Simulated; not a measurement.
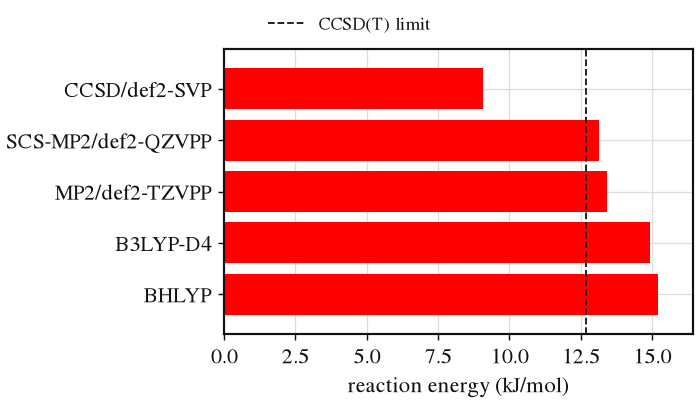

Electronic reaction energy of GaBr₂F ([F][Ga]([Br])[Br]) + Si₂NH₆Cl (N[SiH]([SiH3])Cl) → GaBrClF ([F][Ga]([Cl])[Br]) + Si₂NH₆Br (N[SiH]([SiH3])Br) (SMILES in brackets) at several levels (functionals in def2-TZVPP unless a basis is named), isolated molecules at PBE0-D4 triple-zeta geometries, minima by their frequencies, no zero-point or thermal terms. The line is frozen-core CCSD(T) at the basis limit (MP2 extrapolated from triple and quadruple zeta, plus CCSD(T) less MP2 in a smaller set). No dispersion term is added to BHLYP. The distance of CCSD/def2-SVP, SCS-MP2/def2-QZVPP and MP2/def2-TZVPP to the limit includes basis error.

What range do the values span, the line included?

Answer. From 9.1 kJ/mol (CCSD/def2-SVP) to 15.2 kJ/mol (BHLYP).

Give the values.

Answer.
```csv
level,kJ/mol,less CCSD(T) limit
CCSD/def2-SVP,9.1,−3.6
SCS-MP2/def2-QZVPP,13.2,0.5
MP2/def2-TZVPP,13.4,0.7
B3LYP-D4,14.9,2.2
BHLYP,15.2,2.5
CCSD(T) limit,12.7,0.0
```

Note: no scalar relativity up to krypton; outer-core shells are correlated without core-valence functions, which makes the correlated values less sure.
